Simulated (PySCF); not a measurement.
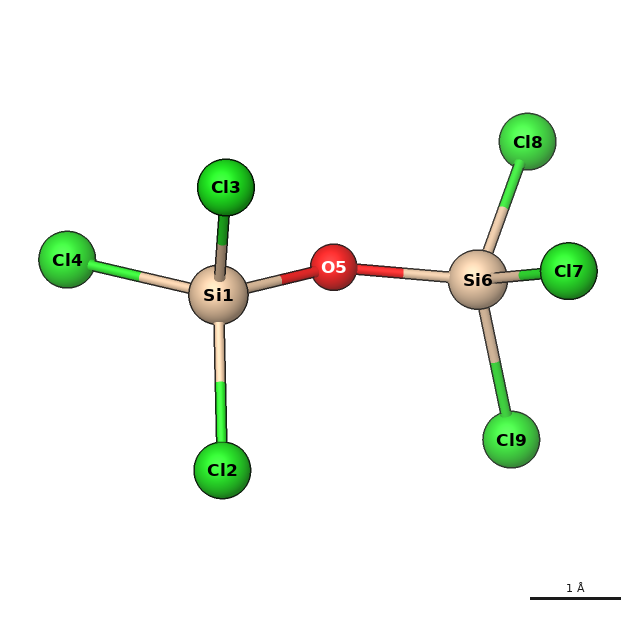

Orthographic view with a scale bar. Computed geometry: PBE0-D3(BJ)/def2-SVP optimisation. No frequency run is at hand to confirm it as a minimum.

Give an XYZ file in the frame of the picture: x to the right, y up, z towards the viewer, origin at the mean of the atomic positions.

```xyz
9
Si2Cl6O
Si  -1.47  -0.05   0.57
Cl  -1.42  -2.00   1.15
Cl  -1.38   1.14   2.22
Cl  -3.15   0.34  -0.49
O   -0.19   0.26  -0.39
Si   1.42   0.12  -0.68
Cl   2.43   0.21   1.08
Cl   1.97   1.65  -1.88
Cl   1.79  -1.66  -1.58
```

Time and hardware: the PBE0-D3(BJ)/def2-SVP geometry optimisation behind this (9 atoms in its input) took 3.4 min of wall time on one thread of Arm Neoverse V1, with a peak memory of 0.83 GiB. The host was shared with other jobs.
